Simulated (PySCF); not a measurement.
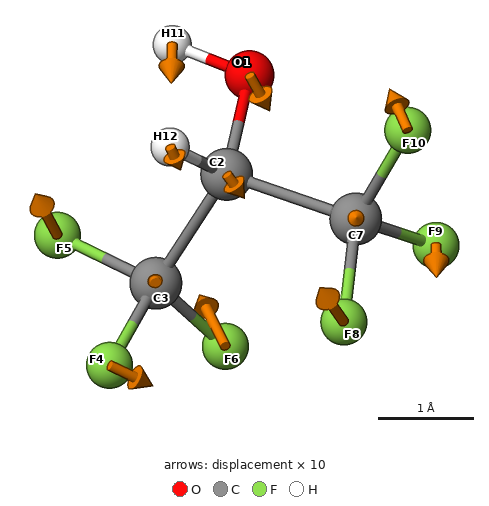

This is a relaxation of C3H2F6O. The starting structure is drawn; orange arrows show the displacements, magnified 10 times. The two geometries are superimposed by the best rigid fit.

Style: ball-and-stick. Shown at a tilt.

The start comes from GFN2-xTB.

These are results of PySCF, PBE0-D3(BJ)/def2-SVP geometry optimisation, gas phase, not measurements. 

**Describe the change and its energy.**

The largest move after the best rigid fit is that of F6, 0.091 Å. By element the largest moves are F 0.091 Å, H 0.053 Å, O 0.052 Å, C 0.036 Å. Among the contacts that change: C2–C3 1.546 → 1.531 Å, C2–C7 1.541 → 1.528 Å, C3–F4 1.333 → 1.327 Å. Bond angles that change, for instance: C2–O1–H11 111.3° → 108.5°, C3–C2–C7 110.9° → 113.5°. Over 8 geometry steps the energy falls by 0.034 eV. Largest force component: 0.43 eV/Å at the start, 0.0078 eV/Å at the end. The run took about 100 core-seconds on a shared host.
